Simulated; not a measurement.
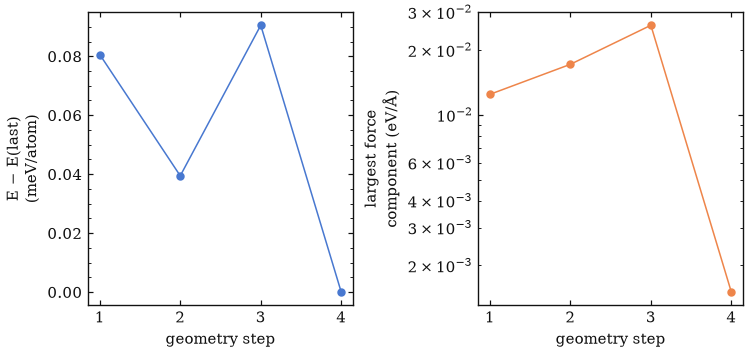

History of a geometry optimisation. FrO (Immm, 4 atoms in the cell); the program, DFT PBEsol, scalar-relativistic, plane waves, PAW; cutoff 600 eV, 6×6×6 k-mesh, Gaussian smearing of 0.05 eV. The volume is held, while cell shape and atoms may move. A closing SCF on a freshly chosen basis isn't drawn.

The optimisation met its thresholds at geometry 4, counting the start as the first. The energy fell by about 0.081 meV/atom from the first step to the last. Step 3 went uphill and was rejected by the line search. The largest force component goes from about 0.012 eV/Å at the start to 1.5 × 10⁻³ eV/Å at the end, with a peak of 0.026 eV/Å at step 3.

Run time: the PBEsol fixed-volume relaxation behind this (4 atoms in its input) took 39 s of wall time on 4 threads (processor not recorded). The program was a development build.
